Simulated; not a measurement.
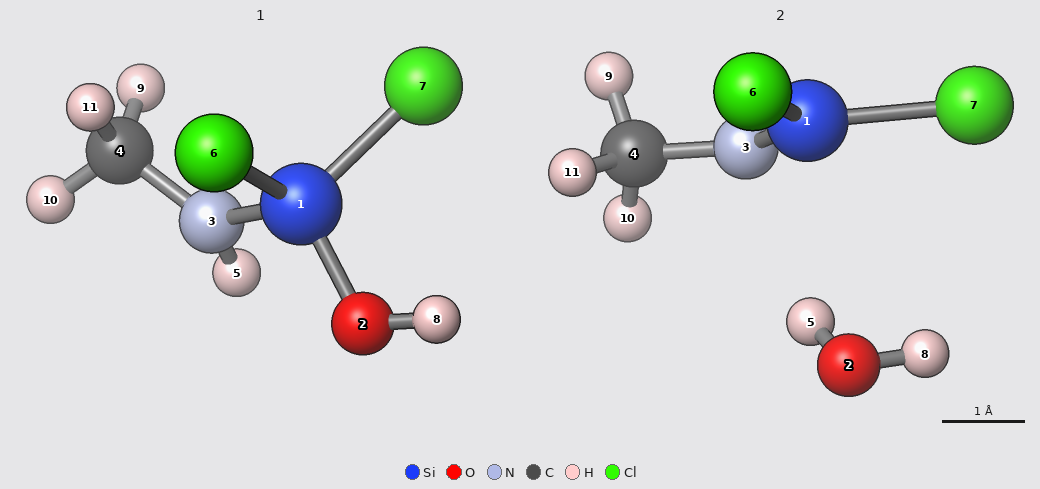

Two geometries of CH5Cl2NOSi, drawn at one scale. One is the start of a relaxation, the other its converged end. The picture is a ball-and-stick view, seen at a tilt.

Level of theory: UKS BLYP-D4/def2-SVP. (collinear spin; force threshold 0.03 eV/Å; at most 50 steps)

### Which of the two is the end point?

Structure 1 is the relaxed one. The run was meant to prepare an end point of a later path (reaction) calculation, from a guessed geometry; whether the relaxed structure still is that end point isn't judged here. The energy falls by 3.052 eV in 30 accepted moves (33 points after the start). The largest force component goes from 0.27 to 0.011 eV/Å. The line search rejected the trial steps at points 18, 27, 31 of the run, counted from 0. The atom that moves furthest after the best rigid fit is H5 (1.46 Å). Largest moves by element: H 1.46 Å, Si 1.04 Å, N 0.93 Å, Cl 0.86 Å, O 0.78 Å, C 0.11 Å. Among the contacts that change: O2–H5 0.979 → 2.799 Å, Si1–O2 3.058 → 1.664 Å, N3–H5 2.321 → 1.024 Å, Si1–N3 1.602 → 1.708 Å. New bonds form, among them: N3–H5 (2.32 → 1.02 Å), Si1–O2 (3.06 → 1.66 Å). Bonds break, among them: O2–H5 (0.98 → 2.80 Å). Among the angles between lasting bonds that change: N3–Si1–Cl6 133.1° → 108.4°, Si1–N3–C4 137.1° → 127.6°, N3–C4–H11 115.4° → 109.5°.

Limits of the set-up: the start holds two separate molecules, 2.3 Å apart at their closest, whose relative position is a soft coordinate.

Timing: the BLYP-D4/def2-SVP relaxation behind this (11 atoms in its input) took 2.5 min on 4 threads of Arm Neoverse N1, with a peak memory of 0.22 GiB. The command was `dft run input.yaml --threads 4 --pin off --max-ram 5120MiB --backend cpu --events-out ev --progress --plain --runs-dir out`. The host was shared with other jobs. The program was a development build.
